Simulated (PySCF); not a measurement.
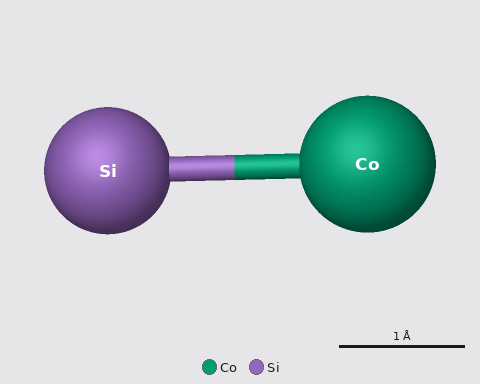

A diatomic species, drawn at its PBE/def2-TZVPPD (UKS) bond length. The species is neutral and a spin doublet. Singly occupied orbitals: δ↑. Program: PySCF 2.14.0; Co def2-TZVPPD, Si def2-TZVPPD; non-relativistic.

Give the equilibrium distance, the harmonic wavenumber and the dissociation energy to ground-configuration atoms with BHandHLYP/def2-TZVPPD (UKS); LDA/def2-TZVPPD (UKS); PBE/def2-TZVPPD (UKS); PBE0/def2-TZVPPD (UKS); TPSS/def2-TZVPPD (UKS); r2SCAN/def2-TZVPPD (UKS); wB97X/def2-TZVPPD (UKS).

The species is CoSi.

| level | r_e (Å) | ω_e (cm⁻¹) | D_e (eV) |
| --- | --- | --- | --- |
| BHandHLYP/def2-TZVPPD (UKS) | 2.251 | 318 | 1.29 |
| LDA/def2-TZVPPD (UKS) | 2.022 | 481 | 5.02 |
| PBE/def2-TZVPPD (UKS) | 2.083 | 424 | 3.97 |
| PBE0/def2-TZVPPD (UKS) | 2.144 | 384 | 2.49 |
| TPSS/def2-TZVPPD (UKS) | 2.091 | 415 | 3.56 |
| r2SCAN/def2-TZVPPD (UKS) | 2.114 | 404 | 3.16 |
| wB97X/def2-TZVPPD (UKS) | 2.089 | 433 | 2.34 |

The determinant isn't a pure spin state (⟨S²⟩ up to 2.48).
